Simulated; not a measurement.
# TaC3: the cost of one run

Program: an electronic-structure code. Level of theory: DFT PBE, scalar-relativistic, plane waves, PAW. These are calculated values, not measurements.

1 further run of the same task is left out (it didn't finish).

### 1 The structure to begin with

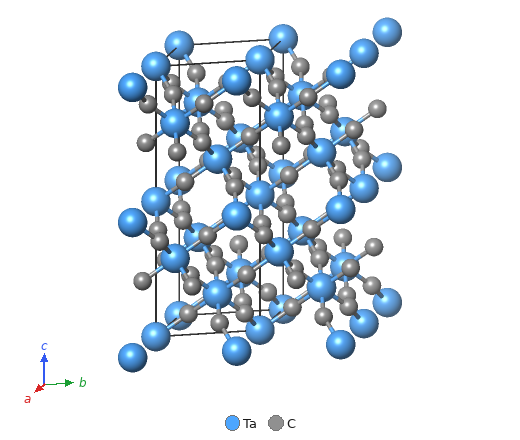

The starting structure, seen slightly off an axis (tantalum blue, carbon grey). 2×2×1 cells are drawn. Atoms on the faces are drawn again on the opposite ones. The cell drawn here is the conventional one.

Coordinates:

```cif
data_structure
_symmetry_space_group_name_H-M 'P 1'
_symmetry_Int_Tables_number 1
_cell_length_a 5.0078
_cell_length_b 5.0078
_cell_length_c 5.0078
_cell_angle_alpha 58.677
_cell_angle_beta 58.677
_cell_angle_gamma 58.677
_cell_volume 86.12
loop_
_atom_site_label
_atom_site_type_symbol
_atom_site_fract_x
_atom_site_fract_y
_atom_site_fract_z
_atom_site_occupancy
Ta1 Ta 0.50000 0.50000 0.50000 1
Ta2 Ta 0.00000 0.00000 0.00000 1
C1 C 0.17750 0.32250 0.75000 1
C2 C 0.75000 0.17750 0.32250 1
C3 C 0.32250 0.75000 0.17750 1
C4 C 0.82250 0.67750 0.25000 1
C5 C 0.25000 0.82250 0.67750 1
C6 C 0.67750 0.25000 0.82250 1
```

This is candidate A: AlF3 type (R-3c, No. 167).

(A quick probe on a coarse mesh, which set the mesh and smearing, is not shown.)

### 3 A loose first relaxation (candidate A)

Input file input.yaml:

```yaml
crystal:
  lattice:
    - [2.4536774387, 1.4166313296, 4.1292540872]
    - [-2.4536774387, 1.4166313296, 4.1292540872]
    - [0.0, -2.8332626594, 4.1292540872]
  atoms:
    - { symbol: Ta, position: [0.5, 0.5, 0.5] }
    - { symbol: Ta, position: [0.0, 0.0, 0.0] }
    - { symbol: C, position: [0.1775, 0.3225, 0.75] }
    - { symbol: C, position: [0.75, 0.1775, 0.3225] }
    - { symbol: C, position: [0.3225, 0.75, 0.1775] }
    - { symbol: C, position: [0.8225, 0.6775, 0.25] }
    - { symbol: C, position: [0.25, 0.8225, 0.6775] }
    - { symbol: C, position: [0.6775, 0.25, 0.8225] }
basis:
  ecutwfc: 420
kpoints:
  mp_grid: { grid: [6, 6, 6] }
hamiltonian:
  xc: pbe
scf:
  occupations: { method: gaussian, width: 0.1 }
  lower_state_search: "off"
output:
  forces: true
  stress: true
  eigenvalues: true
relax:
  adjacent_minimum: "off"
  f_tol: 0.04
  max_steps: 70
  cell: { stress_tol: 0.4 }
```

Launch:

```
dft run input.yaml --threads 1 --pin off --max-ram 2560MiB --backend cpu --events-out ev --progress --plain --runs-dir out
```

Q: Estimate wall time and peak memory on 1 thread of Intel Xeon 6975P-C (Granite Rapids), shared host.

About 1.9 min, with a peak of 0.57 GiB.
